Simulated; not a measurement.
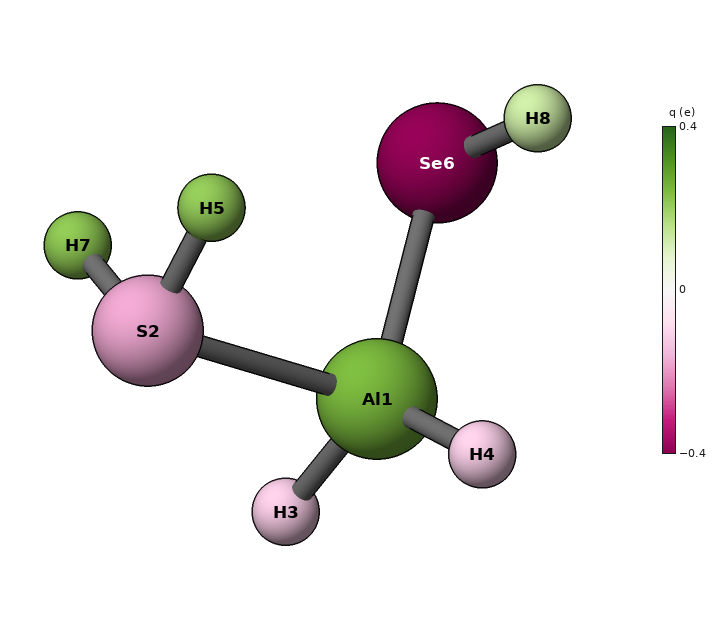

Atoms are coloured by their Mulliken charges. The computed structure is the end point of a PBE0-D4/def2-TZVP optimisation. Method: RKS PBE0-D4/def2-TZVP.

List the Mulliken charges.

```json
{"atom": "Al1", "value (e)": "0.25"}
{"atom": "S2", "value (e)": "−0.18"}
{"atom": "H3", "value (e)": "−0.12"}
{"atom": "H4", "value (e)": "−0.11"}
{"atom": "H5", "value (e)": "0.21"}
{"atom": "Se6", "value (e)": "−0.39"}
{"atom": "H7", "value (e)": "0.22"}
{"atom": "H8", "value (e)": "0.13"}
```

Mulliken values depend strongly on the basis set and can even reverse the polarity of a bond.

Cost: the PBE0-D4/def2-TZVP run behind this (8 atoms in its input) took 43 s on 4 threads of Intel Xeon at 2.6 GHz. The host was shared, so the time is rough. The program was a development build.
